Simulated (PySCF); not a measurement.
## A study: Zn(vinyl)2 (C4H6Zn)

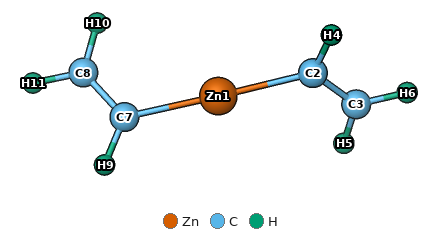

The molecule, with its atoms numbered as below. No frequency check shows the geometry to be a minimum.

Cartesian coordinates (Å):

```
Zn1      0.0003    0.0094    0.2157
C2       1.9617    0.4834    0.0935
C3       2.8309   -0.3381   -0.4757
H4       2.3710    1.4124    0.4799
H5       2.5490   -1.2940   -0.8958
H6       3.8869   -0.1005   -0.5565
C7      -1.9580   -0.4829    0.1147
C8      -2.8356    0.3045   -0.4881
H9      -2.3573   -1.3993    0.5404
H10     -2.5644    1.2451   -0.9478
H11     -3.8890    0.0527   -0.5585
```

### 1. Bonding charge

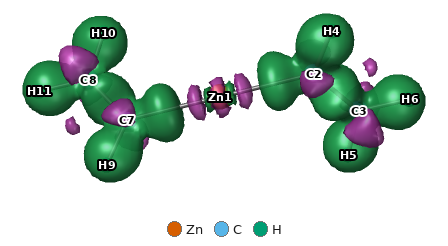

Deformation density (molecule less spherical, spin-averaged free atoms at the same positions), surfaces at ±0.07 e/Å³; green: gain, purple: loss.

PySCF calculation, B3LYP/def2-TZVP, gas phase; geometry: GFN2-xTB.

> How much density has each bond gained at its critical point, relative to the free atoms?

C7–C8 and C2–C3: +0.80 e/Å³ at the bond critical point (bond length 1.32 Å, Mayer order 2.0). C8–H10 and C3–H5: +0.76 e/Å³ at the bond critical point (bond length 1.08 Å, Mayer order 1.0). C8–H11 and C3–H6: +0.74 e/Å³ at the bond critical point (bond length 1.08 Å, Mayer order 0.9). C2–H4 and C7–H9: +0.73 e/Å³ at the bond critical point (bond length 1.09 Å, Mayer order 0.9). Zn1–C2 and Zn1–C7: +0.15 e/Å³ at the bond critical point (bond length 2.02 Å, Mayer order 0.9). In all, 2.5 electrons gather in the regions of gain relative to the promolecule. A small or negative value marks a very polar bond, one between electron-rich atoms, whose free-atom densities already overlap strongly, a long bond to a heavier atom, or a closed-shell contact such as a hydrogen bond.

> Where do the Hirshfeld charges lie?

The highest Hirshfeld charge is on Zn1 (+0.44 e), the lowest on C2 and C7 (−0.20 e).

### 2. Bond critical points

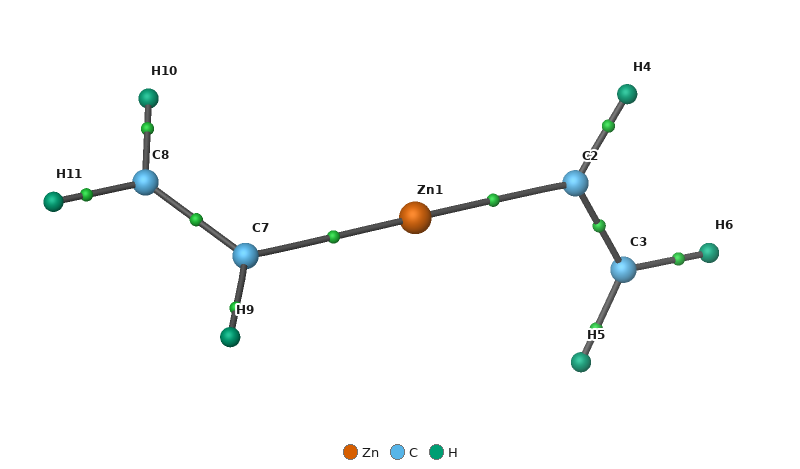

Molecular graph of the electron density (QTAIM): bond paths, bond critical points (green), ring points (magenta, if any); weak paths are dashed.

> How many critical points of each kind are there, and does the count close?

11 nuclei, 10 bond, 0 ring and 0 cage critical points: 11 − 10 + 0 − 0 = 1, as the Poincaré–Hopf relation requires.

> Tabulate density, Laplacian, ellipticity and energy density at the bond critical points (atomic units).

| bond | length (Å) | ρ (a.u.) | ∇²ρ (a.u.) | ε | H (a.u.) |
| --- | --- | --- | --- | --- | --- |
| C7–C8 (2 alike) | 1.324 | 0.359 | −1.12 | 0.27 | −0.429 |
| C8–H10 (2 alike) | 1.081 | 0.287 | −1.02 | 0.01 | −0.296 |
| C8–H11 (2 alike) | 1.085 | 0.284 | −1.00 | 0.01 | −0.290 |
| C2–H4 (2 alike) | 1.086 | 0.282 | −0.98 | 0.02 | −0.287 |
| Zn1–C2 (2 alike) | 2.022 | 0.099 | +0.20 | 0.04 | −0.033 |

> What kind of interaction is C8–H11?

Shared-shell (covalent): ρ = 0.284, ∇²ρ = −1.00, H = −0.290 a.u.

### 3. Local ionisation energy

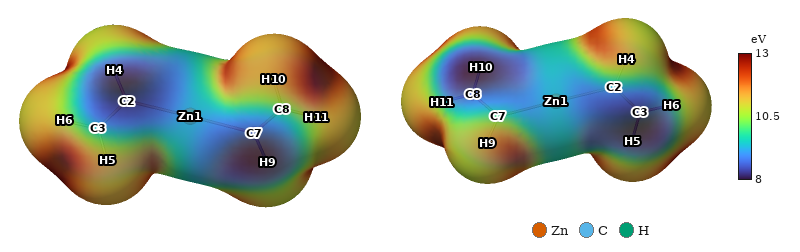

Average local ionisation energy on the surface of electron density 0.001 a.u. (back view left, front view right).

> Locate the minima of the map.

The lowest value is 8.0 eV, off the C7–C8 bond (2.2 Å from its atoms), and at like points elsewhere. Further minima include 10.7 eV, 1.4 Å from H9, and at like points elsewhere. For comparison, the highest occupied orbital lies at −7.1 eV.

### 4. Removing or adding an electron

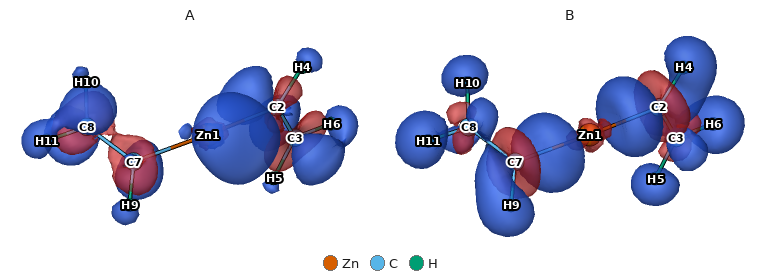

The two Fukui functions at ±0.02 e/Å³ (blue positive, red negative).

Level of theory: BLYP/def2-SVP (PySCF), at a geometry from GFN2-xTB.

> Which panel is f⁻ (electron removed) and which f⁺ (electron added)?

A is f⁺, B is f⁻. f⁻ (Hirshfeld-condensed) is largest on Zn1 (0.18) and C2 and C7 (0.11 each); the vertical ionisation energy is 8.57 eV. f⁺ (Hirshfeld-condensed) is largest on Zn1 (0.32); the vertical electron affinity is −1.53 eV (the stability of the anion's solution wasn't checked; negative, but this basis has no diffuse functions, so it doesn't show that the anion is unbound).

> What chemical potential and hardness follow from the two energies?

μ = −(I + A)/2 = −3.52 eV and η = I − A = 10.11 eV.

The PySCF runs shown took 48 s and 6.7 min on 1 thread of Intel(R) Xeon(R) Processor @ 2.50GHz (Skylake/Cascade Lake) (shared host).
